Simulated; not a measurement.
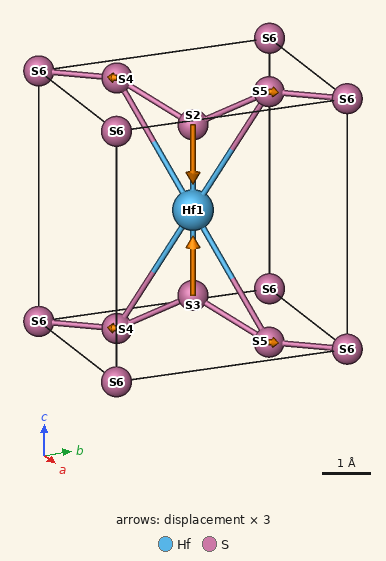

A relaxation of a crystal of HfS5 (a generated structure, set up in Cmmm) (coarse preliminary run). The starting structure is drawn; orange arrows show the displacements (the part carried along by the change of the cell is left out), magnified 3 times.

The picture is a ball-and-stick view of the cell of the calculation, seen slightly off an axis.

Theory: DFT PBE, scalar-relativistic, plane waves, PAW.

Input file:
```yaml
crystal:
  lattice:
    - [3.46834587, -4.47395358, 0.0]
    - [3.46834587, 4.47395358, 0.0]
    - [0.0, 0.0, 5.40834113]
  atoms:
    - { symbol: Hf, position: [0.5, 0.5, 0.5] }
    - { symbol: S, position: [0.5, 0.5, 0.84064685] }
    - { symbol: S, position: [0.5, 0.5, 0.15935315] }
    - { symbol: S, position: [0.25338197, 0.25338197, 0.0] }
    - { symbol: S, position: [0.74661803, 0.74661803, 0.0] }
    - { symbol: S, position: [0.0, 0.0, 0.0] }
basis:
  ecutwfc: 420
kpoints:
  mp_grid: { grid: [4, 4, 4] }
hamiltonian:
  xc: pbe
scf:
  occupations: { method: gaussian, width: 0.1 }
  lower_state_search: "off"
output:
  forces: true
  stress: true
  eigenvalues: true
relax:
  adjacent_minimum: "off"
  f_tol: 0.04
  max_steps: 70
  cell: { stress_tol: 0.4 }
```

Launched with:
```bash
dft run input.yaml --threads 1 --pin off --max-ram 2560MiB --backend cpu --events-out ev --progress --plain --runs-dir out
```

What did the optimiser do to the structure, and how much energy did it gain?

Answer. The largest moves relative to the cell, 0.44 Å, are those of S2 and S3. S3 goes along +c. Hf stays in place. The volume changes by +27.6 %, with a = b 5.661 → 5.200 Å (−8.1 %), c 5.408 → 8.109 Å (+49.9 %), γ 104.4° → 77.6°. Some distances before and after: Hf1–S2 3.566 → 5.782 Å, S2–S3 1.724 → 3.455 Å, Hf1–S4 3.200 → 4.555 Å, S2–S4 1.916 → 2.700 Å. Near contacts open, among them: Hf1–S4 (3.20 → 4.55 Å), Hf1–S5 (3.20 → 4.55 Å), S2–S3 (1.72 → 3.46 Å), S2–S4 (1.92 → 2.70 Å). The space group stays Cmmm (No. 65). After 16 accepted moves (18 points after the start) the energy has fallen by 3256 meV per atom. Largest force component: 1.2 eV/Å at the start, 0.024 eV/Å at the end. Pressure: 57.27 GPa at the start and 0.13 GPa at the end. The SCF was repeated twice at an unchanged geometry on a basis and grid sized afresh for the cell, which shifted the energy by 77.5 meV per atom at most. The run took 6.1 min on 1 thread of Intel(R) Xeon(R) Processor @ 2.50GHz (Skylake/Cascade Lake), on a shared host, peak memory 0.52 GiB.

Limits of the set-up: without a dispersion correction the spacing of layers or molecules that only dispersion holds together is unreliable.
